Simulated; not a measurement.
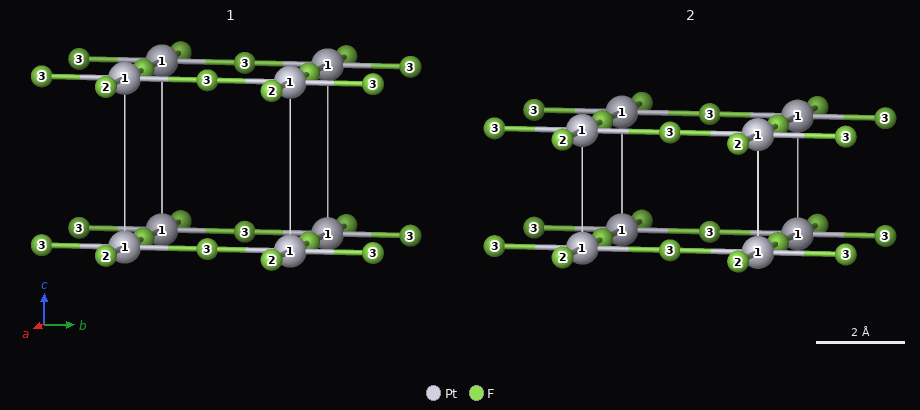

Two geometries of solid PtF2 (a generated structure, set up in P4/mmm) (coarse preliminary run), drawn at one scale. One is the start of a relaxation, the other its converged end. Style: ball-and-stick. Shown: the cell of the calculation, slightly off an axis.

Level of theory: DFT PBE, scalar-relativistic, plane waves, PAW. Set-up: plane-wave cutoff 420 eV; k-point mesh 4 × 4 × 4; occupations gaussian; smearing width 0.1 eV; no spin polarisation; cell and atoms relaxed; force threshold 0.04 eV/Å; at most 70 steps.

**Which geometry has the lower energy?**

Structure 2 is the relaxed one. The atoms keep their places relative to the cell (all moves are under 0.005 Å). Cell: a = b 3.876 → 4.110 Å (+6.0 %), c 3.876 → 2.704 Å (−30.2 %). Volume −21.6 %. Some distances before and after: Pt1–Pt1 3.876 → 2.704 Å, Pt1–F2 1.938 → 2.055 Å. The space group stays P4/mmm (No. 123). After 9 accepted moves (12 points after the start) the energy has fallen by 261 meV per atom. All forces vanish by symmetry, so only the cell relaxes. The pressure goes from 9.45 to 0.00 GPa. The line search rejected the trial step at point 8 of the run, counted from 0. The SCF was repeated twice at an unchanged geometry on a basis and grid sized afresh for the cell, which shifted the energy by 2.9 meV per atom at most. The run took 32 s on 1 thread of Arm Neoverse N1, with other jobs on the host, peak memory 0.3 GiB.

Limits of the set-up: the k-point mesh may be coarse for a cell with partly filled bands.
